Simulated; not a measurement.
# Electrostatic potential of 1T-CdCl₂ under 1T-PtSe₂

1T-CdCl₂ under 1T-PtSe₂ between vacuum on both sides (PBE-D3(BJ), 12 × 12 k-points in the plane). The curve is the electrostatic potential energy of an electron, averaged over planes parallel to the surface; zero is the valence edge.

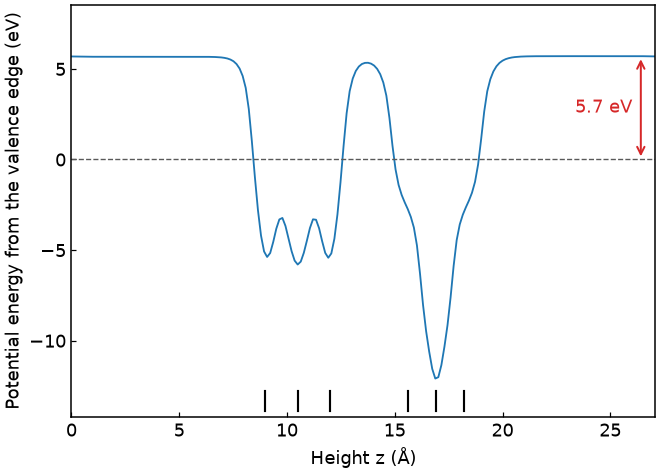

Away from the layers the potential is flat, and its height above the valence edge is the ionisation energy: 5.7 eV on both faces. The ticks at the foot mark the six atomic layers, 9.2 Å from the first to the last. Near the atoms the curve depends on how their cores are smoothed; only its flat parts count here. PBE puts the valence edge too high as a rule, so measured ionisation energies tend to be larger. Both sheets share one cell in the plane, so at least one of them is strained.

Unless a measurement is named, the values are calculated.

Run time: 69 s on 2 threads of Intel Xeon at 2.50GHz (Skylake/Cascade Lake), shared host (SCF, bands and DOS, PBE-D3(BJ), CdPtSe2Cl2, 6 atoms, k-mesh 12×12×1, cutoff 420 eV).
